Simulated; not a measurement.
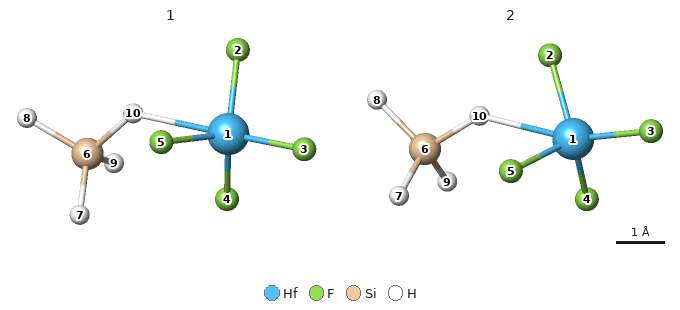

Two geometries of HfSiH4F4, drawn at one scale. One is the start of a relaxation, the other its converged end. The picture is a ball-and-stick view, seen from a free direction.

The calculation used RKS BHLYP/def2-SVP. (no spin polarisation; force threshold 0.03 eV/Å; at most 50 steps)

> Which of the two is the end point?

Structure 1 is the relaxed one. The run was meant to prepare an end point of a later path (reaction) calculation, from a guessed geometry; whether the relaxed structure still is that end point isn't judged here. After 11 accepted moves (12 points after the start) the energy has fallen by 3.89 kcal/mol. Largest force component: 1.1 eV/Å at the start, 0.017 eV/Å at the end. The line search rejected the trial step at point 7 of the run, counted from 0. The forces were under the threshold at step 5 (counted from 0), but the run went on from there. The atom that moves furthest after the best rigid fit is F5 (0.64 Å). By element the largest moves are F 0.64 Å, H 0.63 Å, Hf 0.16 Å, Si 0.12 Å. Near-neighbour distances that change, for instance: Hf1–H10 2.557 → 2.439 Å, Hf1–F2 1.946 → 1.908 Å, Si6–H10 1.477 → 1.493 Å, Hf1–F4 1.904 → 1.915 Å. Bond angles that change, for instance: F2–Hf1–H10 54.7° → 73.9°, F3–Hf1–H10 162.2° → 177.9°, F5–Hf1–H10 85.6° → 77.1°. Cost: 37 s on 4 threads of Arm Neoverse V1 (shared host), peak memory 0.33 GiB.
